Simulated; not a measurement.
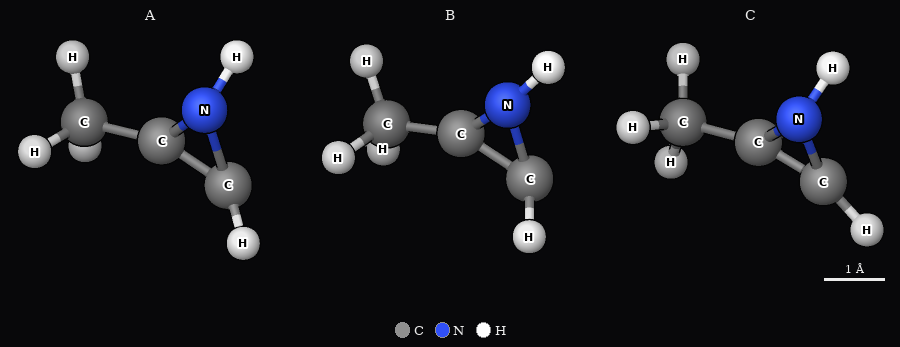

3 geometries from one relaxation of C3H5N, in shuffled order. A ball-and-stick model, seen at a tilt.

The run was meant to prepare an end point of a later path (hydrogen shift) calculation, from a guessed geometry; whether the relaxed structure still is that end point isn't judged here.

All numbers below come from RKS PBE-D4/def2-SVP. (no spin polarisation; force threshold 0.02 eV/Å; at most 50 steps)

> Put them in the order of the run, from the start to the converged end.

B, A, C. They are steps 0, 5, 14, at +1.967 eV, +0.334 eV relative to the last. Over 13 accepted moves (14 points after the start) the energy falls by 1.967 eV. Largest force component: 8.8 eV/Å at the start, 0.016 eV/Å at the end. The line search rejected the trial step at point 11 of the run, counted from 0. An H atom moves most after the best rigid fit: 0.80 Å. Largest moves by element: H 0.80 Å, N 0.59 Å, C 0.26 Å. Some distances before and after: C–N 1.232 → 1.516 Å, C–C 1.378 → 1.466 Å, C–C 1.376 → 1.294 Å, C–H 1.144 → 1.092 Å. Among the angles between lasting bonds that change: C–N–H 162.4° → 106.5°, C–C–H 119.5° → 156.5°, N–C–H 115.7° → 137.9°. Among other motions, torsion angles change about C–C by about 35°.

Timing: the PBE-D4/def2-SVP relaxation behind this (9 atoms in its input) took 33 s of wall time on one thread of Intel Xeon at 2.7 GHz, with a peak memory of 0.16 GiB. Launch command: `dft run input.yaml --threads 1 --pin off --max-ram 2048MiB --backend cpu --events-out ev --progress --plain --runs-dir out`. The host was shared, and the program was a development build.
